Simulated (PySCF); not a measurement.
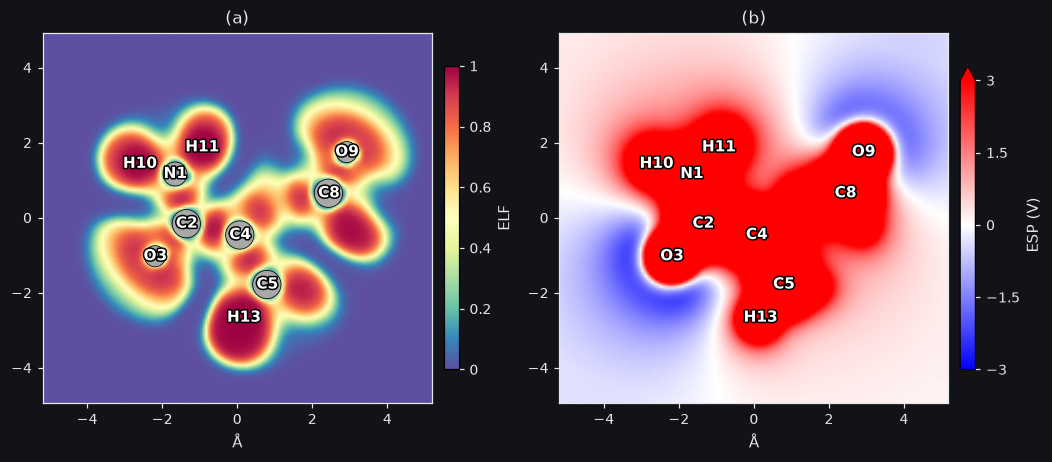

*C₆H₇NO₂. (a) ELF; (b) electrostatic potential on the plane of atoms C2, N1 and H11. Grey discs cover the atomic cores in the ELF map.*

Geometry: GFN2-xTB.

Computed with PySCF, PBE0/def2-SVPD, SCF density, gas phase.

```xyz
16

N     2.2520   -0.6776   -0.5069
C     1.6909    0.4037    0.0912
O     2.3370    1.3456    0.4972
C     0.2276    0.3460    0.2029
C    -0.7166    1.2711    0.9263
C    -0.8957    1.0131   -0.5269
C    -0.8085   -0.4883   -0.5312
C    -1.7491   -1.3760    0.1837
O    -1.9642   -2.5106   -0.1522
H     3.2556   -0.7208   -0.5615
H     1.7224   -1.5015   -0.7282
H    -1.4050    0.8662    1.6535
H    -0.3132    2.2369    1.2031
H    -0.9141    1.6821   -1.3611
H    -0.4740   -0.9383   -1.4655
H    -2.2528   -0.9425    1.0641
```

### Interpret the plot.

The section cuts through N, C, O and H sites.
C–O (1.20 Å): the ELF peaks at about 0.90 between the atoms; a short, multiple covalent bond.
C–N (1.36 Å): the ELF peaks at about 0.90 between the atoms; a covalent bond.
C–C (1.47 Å): the ELF peaks at about 0.95 between the atoms: a covalent bond.
N–H (1.00 Å): the ELF climbs to about 1 towards the hydrogen, as it does in any bond to H: an ordinary covalent bond to hydrogen.
C–C (1.51 Å): the ELF peaks at about 0.85 between the atoms, as expected for a shared electron pair.
The ELF also peaks beside O3 and O9, away from the bonds: lone-pair regions.
Outside the dense part of the molecule the potential is most negative (−2.2 V) near O3.

The TDDFT PBE0/def2-SVPD run behind this (16 atoms in its input) took 52 s of wall time on one thread of Arm Neoverse V1, with a peak memory of 0.99 GiB. The host was shared, so the time is rough.
